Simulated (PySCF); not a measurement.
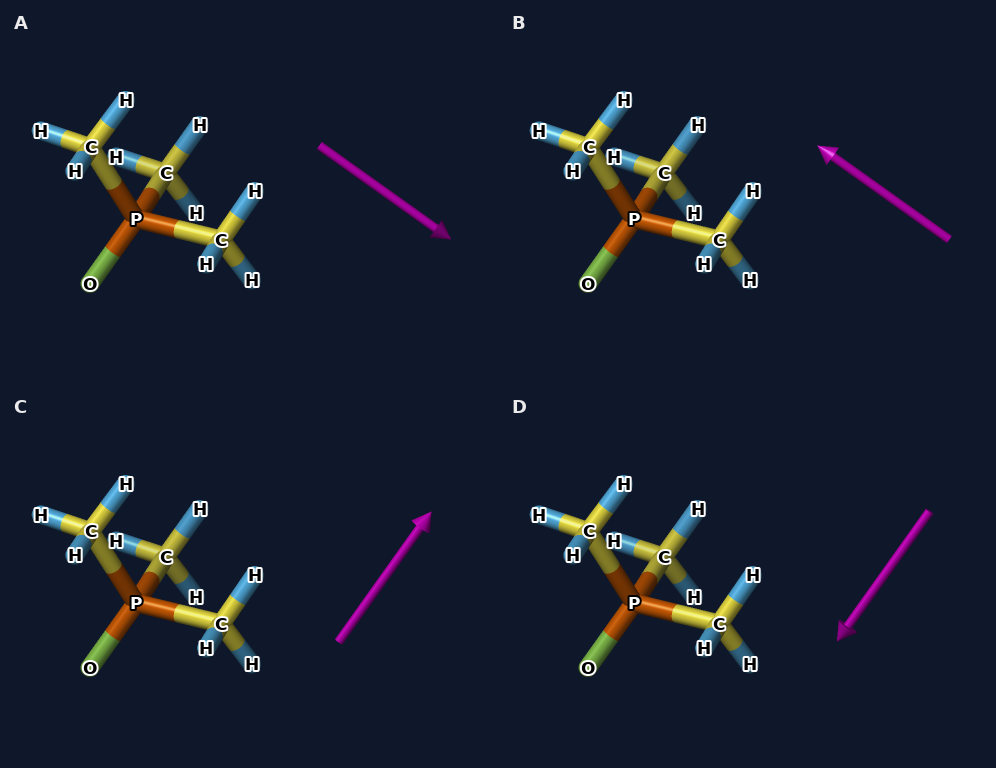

The same molecule four times, each with an arrow. The geometry was computed by an optimisation with GFN2-xTB. No frequency run is at hand to confirm it as a minimum. Properties computed with B3LYP/pcJ-1, gas phase (PySCF 2.14.0).

Question: Which arrow points along the dipole moment, from the negative to the positive end?

Answer: C. The dipole moment is 4.10 D.

The geometry is semi-empirical. Around P such bond lengths and angles can be off by a tenth of an ångström or more and by several degrees, and values that hang on the shape move with them.

Cost: the B3LYP/pcJ-1 indirect spin-spin coupling run behind this (14 atoms in its input) took 56 s on one thread (processor not recorded).
